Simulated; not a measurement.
```sh
dft run in.yaml --threads 2 --pin off --events-out ev --progress --plain --max-ram 4352MiB
```

```yaml
crystal:
  periodic: [false, false, false]
  atoms:
    - {symbol: F, position_ang: [0.930724, 0.871808, 0.112283]}
    - {symbol: Si, position_ang: [0.714167, -0.764712, 0.123655]}
    - {symbol: Cl, position_ang: [-1.334318, -0.748906, 0.980090]}
    - {symbol: Cl, position_ang: [1.814277, -1.158303, 2.011729]}
basis:
  gaussian: {orbitals: "def2-TZVPPD.json"}
total_charge: -1
hamiltonian: {xc: {name: wB97M-V}}
```

What structure does this define?

It has 4 atoms: 1 silicon, 2 chlorine and 1 fluorine (SiCl₂F⁻). This geometry has Cs symmetry. Coordination: 1 Si trigonal pyramidal.

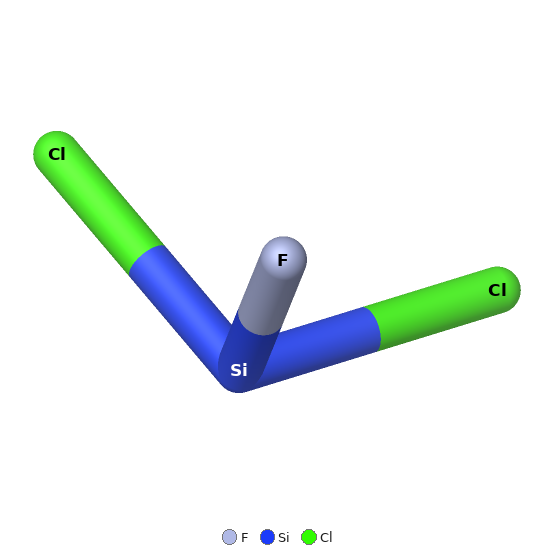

Time and hardware: the wB97M-V/def2-TZVPPD run behind this (4 atoms in its input) took 9.5 s of wall time on 2 threads of Arm Neoverse V2. The host was shared with other jobs. The program was a development build.
